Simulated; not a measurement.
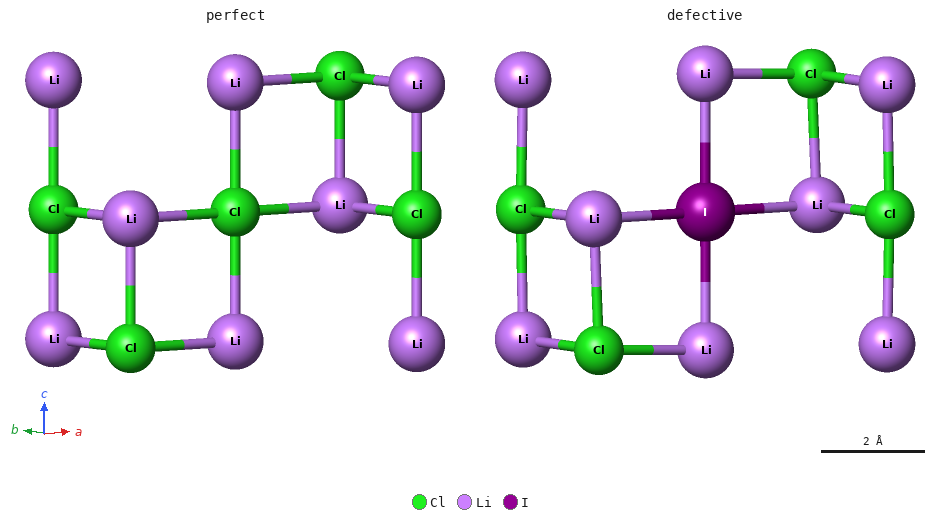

Left: perfect LiCl. Right: the same region with one point defect, after relaxing the atoms in a supercell of 64 sites. A ball-and-stick model of the atoms within 4.6 Å of one point, in a slice 3.4 Å thick across the line of sight, seen from a free direction.

The calculation used DFT, HSE06, PAW, plane waves. Set-up: plane-wave cutoff 420 eV; k-point mesh 1 × 1 × 1; mesh shifted by (0.25, 0.25, 0.25); no spin polarisation. Fermi-Dirac smearing of 0.01 eV. The axes drawn are those of the host's conventional cell.

Question: Which defect is it?

Answer: A chlorine atom is replaced by iodine.

The charge state of the cell is 0.

Question: How does the lattice respond?

Answer: In the host the Cl atom has 6 Li at 2.53 Å; the I atom ends with 6 Li at 2.70 Å. Of the host's atoms, a lithium atom moves furthest from its site, by 0.17 Å.

The HSE06 relaxation behind this (64 atoms in its input) needed 11 s on one NVIDIA GB200 GPU, with 8 threads of Arm Neoverse V2. The machine was shared, so the time is rough. The program was a development build.
